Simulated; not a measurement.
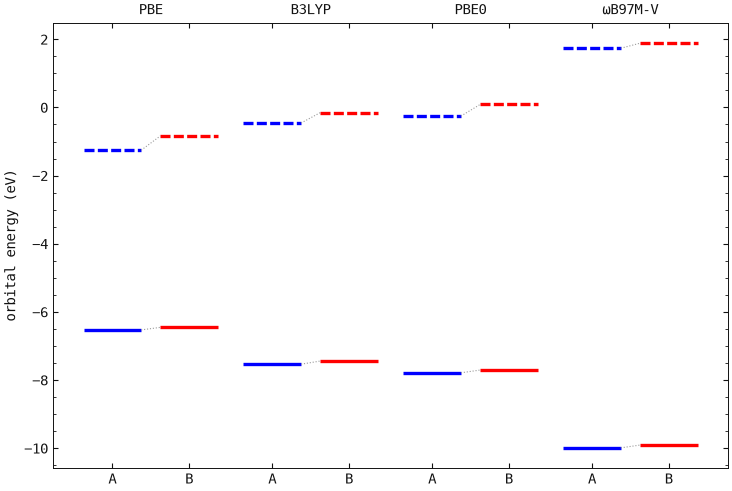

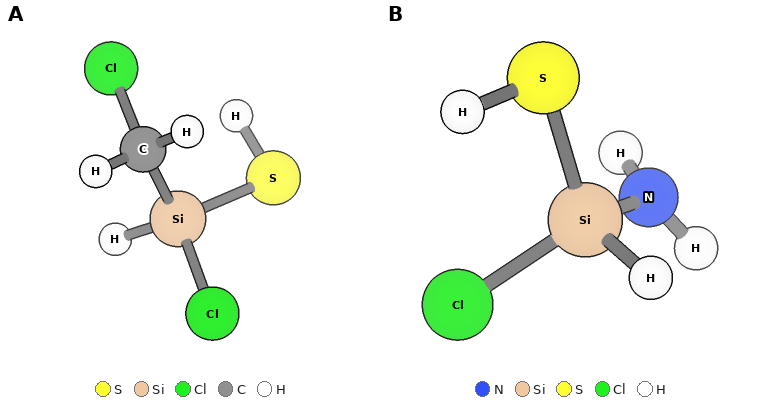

One change: A, CH₄Cl₂SSi (SMILES S[Si@@H](Cl)CCl), becomes B, SiNH₄SCl (SMILES N[Si@@H](S)Cl). CH₂Cl (bound through C) on Si is replaced by NH₂. HOMO (solid) and LUMO (dashed) computed in def2-TZVPP at PBE0-D4/def2-TZVP geometries, both minima by their frequencies, gas phase. Empty levels above zero depend strongly on the basis.

**What does the change do to HOMO and LUMO?**

PBE: the HOMO rises by 0.07 eV, the LUMO rises by 0.42 eV, and the separation goes from 5.27 to 5.62 eV. B3LYP: the HOMO rises by 0.09 eV, the LUMO rises by 0.30 eV, and the separation goes from 7.08 to 7.29 eV. PBE0: the HOMO rises by 0.08 eV, the LUMO rises by 0.34 eV, and the separation goes from 7.53 to 7.79 eV. ωB97M-V: the HOMO rises by 0.08 eV, the LUMO rises by 0.15 eV, and the separation goes from 11.73 to 11.79 eV.

**Do the functionals agree on the effect?**

They agree on the direction for both levels; the HOMO shift lies between 0.07 and 0.09 eV and the LUMO shift between 0.15 and 0.42 eV, while the separations themselves differ by up to 6.5 eV between functionals.

Known limits of this run: one conformer of each flexible molecule.
